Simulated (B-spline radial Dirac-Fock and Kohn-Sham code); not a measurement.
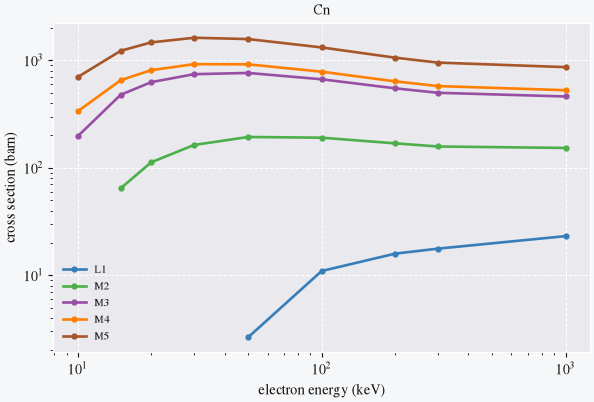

Figure. Inner-shell ionisation cross sections by electron impact. System: atomic Cn. Level of theory: the relativistic binary-encounter-Bethe model (direct ionisation alone); calculated with a B-spline radial code. The model is low by up to a factor of two for deep shells of heavy atoms.

What can be read from it?

L1 (bound by 39.32 keV) is largest at 1.0 MeV among the points computed, 23.1 b; M2 (bound by 10.12 keV) is largest at 50 keV among the points computed, 194 b; M3 (bound by 7.483 keV) is largest at 50 keV among the points computed, 763 b; M4 (bound by 6.691 keV) is largest at 30 keV among the points computed, 921 b; M5 (bound by 6.242 keV) is largest at 30 keV among the points computed, 1620 b.
